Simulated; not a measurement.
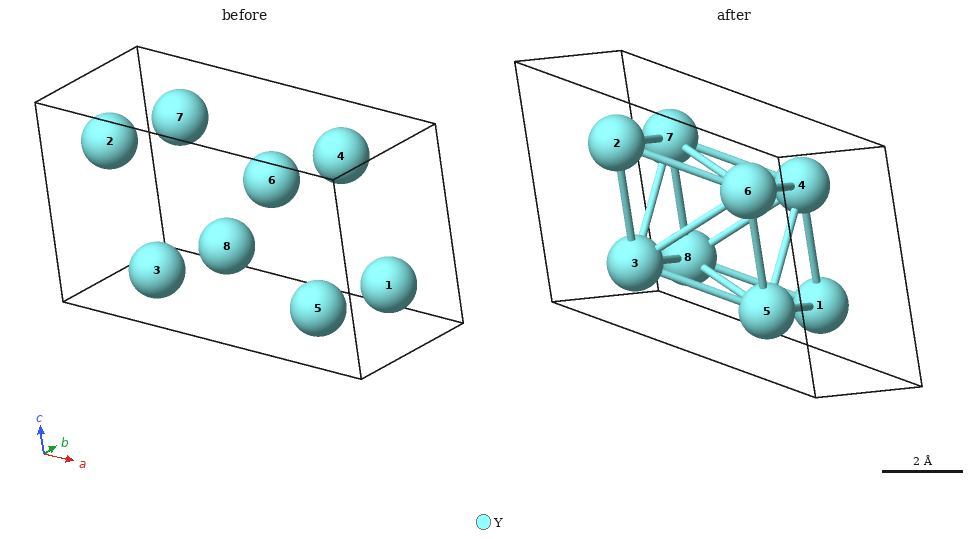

The structure of a crystal of Y (built on the O_12 type) (coarse preliminary run) before (left) and after (right) a relaxation, at one scale.

The picture is a ball-and-stick view of the cell of the calculation, seen slightly off an axis.

Case: O type (C2/m, No. 12).

All numbers below come from an electronic-structure code, DFT PBE, scalar-relativistic, plane waves, PAW.

The input:
```yaml
crystal:
  lattice:
    - [6.3276824311, -4.4722503305, 0.0]
    - [6.3276824311, 4.4722503305, 0.0]
    - [-2.6108478194, 0.0, 5.2826382867]
  atoms:
    - { symbol: "Y", position: [0.826, 0.826, 0.174] }
    - { symbol: "Y", position: [0.174, 0.174, 0.826] }
    - { symbol: "Y", position: [0.248, 0.248, 0.186] }
    - { symbol: "Y", position: [0.752, 0.752, 0.814] }
    - { symbol: "Y", position: [0.7691, 0.3029, 0.181] }
    - { symbol: "Y", position: [0.6971, 0.2309, 0.819] }
    - { symbol: "Y", position: [0.2309, 0.6971, 0.819] }
    - { symbol: "Y", position: [0.3029, 0.7691, 0.181] }
basis:
  ecutwfc: 420
kpoints:
  mp_grid: { grid: [4, 4, 4] }
hamiltonian:
  xc: pbe
scf:
  occupations: { method: gaussian, width: 0.1 }
  lower_state_search: "off"
output:
  forces: true
  stress: true
  eigenvalues: true
relax:
  adjacent_minimum: "off"
  f_tol: 0.04
  max_steps: 70
  cell: { stress_tol: 0.4 }
```

### What changed between the two?

The largest moves relative to the cell, 1.33 Å, are those of Y1 and Y2. Y1 goes along [−1 −1 1]. The drawn cell changes as follows: a = b 7.749 → 7.155 Å (−7.7 %), c 5.893 → 7.148 Å (+21.3 %), α 111.2° → 119.9°, β 111.2° → 119.9°, γ 70.5° → 60.0°; the volume changes by −13.4 %. Near-neighbour distances that change, for instance: Y1–Y4 1.902 → 3.576 Å, Y5–Y6 1.913 → 3.575 Å, Y5–Y8 4.775 → 3.580 Å, Y1–Y6 4.606 → 3.579 Å. New bonds form: Y1–Y3 (4.59 → 3.58 Å), Y1–Y6 (4.61 → 3.58 Å), Y1–Y7 (4.61 → 3.58 Å), Y2–Y4 (4.59 → 3.58 Å). Bond angles that change, for instance: Y4–Y1–Y5 90.5° → 60.0°, Y1–Y4–Y6 89.7° → 120.0°, Y3–Y5–Y6 89.7° → 60.0°. The space group (tolerance 0.01 Å) goes from C2/m (No. 12) to Fm-3m (No. 225). The energy falls by 4230 meV per atom in 11 accepted moves (12 points after the start). Largest force component: 26 eV/Å at the start, 0.0092 eV/Å at the end. The pressure goes from 27.42 to −0.04 GPa. At 1 point the geometry stayed and the basis and grid were re-selected for the new cell (energy shift of 0.6 meV per atom at most each time). The run took about 4 core-minutes on a shared host.
